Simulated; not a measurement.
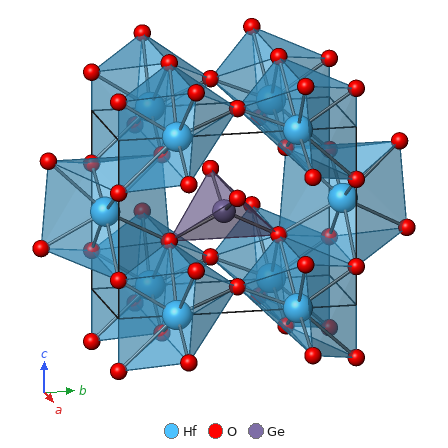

System: Hf₃GeO₈, space group Pmm2 (No. 25) (cell built by us, not taken from a database). The picture shows the cell.

Structure:
```yaml
crystal:
  lattice:
    - [3.49813, 0.00000, 0.00000]
    - [0.00000, 7.05237, 0.00000]
    - [0.00000, 0.00000, 5.33196]
  atoms:
    - { symbol: Hf, position: [0.50000, 0.00000, 0.51703] }
    - { symbol: Hf, position: [0.00000, 0.75429, 0.00228] }
    - { symbol: O, position: [0.50000, 0.73046, 0.33093] }
    - { symbol: O, position: [0.00000, 0.00000, 0.21563] }
    - { symbol: O, position: [0.00000, 0.00000, 0.70506] }
    - { symbol: O, position: [0.50000, 0.76111, 0.81841] }
    - { symbol: Ge, position: [0.50000, 0.50000, 0.48157] }
    - { symbol: Hf, position: [0.00000, 0.24571, 0.00228] }
    - { symbol: O, position: [0.50000, 0.26954, 0.33093] }
    - { symbol: O, position: [0.00000, 0.50000, 0.14075] }
    - { symbol: O, position: [0.00000, 0.50000, 0.63673] }
    - { symbol: O, position: [0.50000, 0.23889, 0.81841] }
```

How it was computed, with an electronic-structure code: Born effective charges by linear response at the zone centre, in units of the proton charge, Cartesian axes of the given cell; DFT, r2SCAN, plane waves, PAW. Level: r2SCAN, no spin polarisation.

periodic directions 3; potentials PAW; wave cutoff 500 eV; k mesh 6×4×4.

Predict the mean Born effective charge of each atom. The cases: Hf 1; Hf 2; O 1; O 2; O 3; O 4; Ge; Hf 3; O 5; O 6; O 7; O 8.

The largest in size is that of Hf 1, 5.31 e, and the charges add up to 0.00 e. O 6 is the most anisotropic: its diagonal components run from −4.32 to −1.54 e.

```
atom  mean Born effective charge (e)  Born charge xx (e)  Born charge zz (e)
Hf 1                            5.31               5.737               4.721
Hf 2                            5.15               5.393               4.484
 O 1                           -2.34              -1.889              -2.223
 O 2                           -2.60              -2.153              -2.414
 O 3                           -2.65              -3.640              -2.272
 O 4                           -2.60              -3.602              -2.314
  Ge                            4.26               4.620               4.027
Hf 3                            5.15               5.393               4.484
 O 5                           -2.34              -1.889              -2.223
 O 6                           -2.63              -1.537              -2.050
 O 7                           -2.11              -2.831              -1.908
 O 8                           -2.60              -3.602              -2.314
```

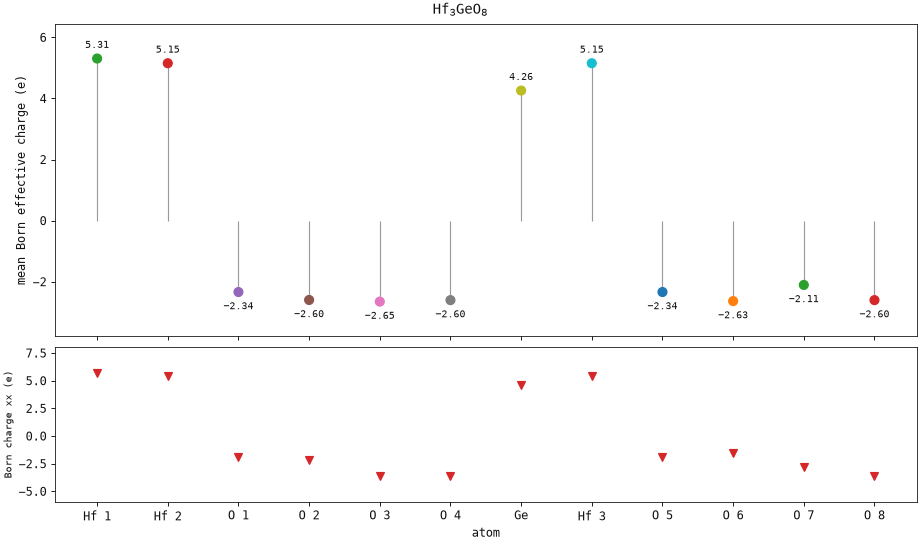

Limits of the calculation: empty bands loosely converged; reference bands not vouched for.

The run behind this (12 atoms in its input) took 2 min (wall time) on one NVIDIA H100 GPU, with 2 threads of AMD EPYC 7R13 (Zen 3). The host was shared with other jobs. The program was a development build.
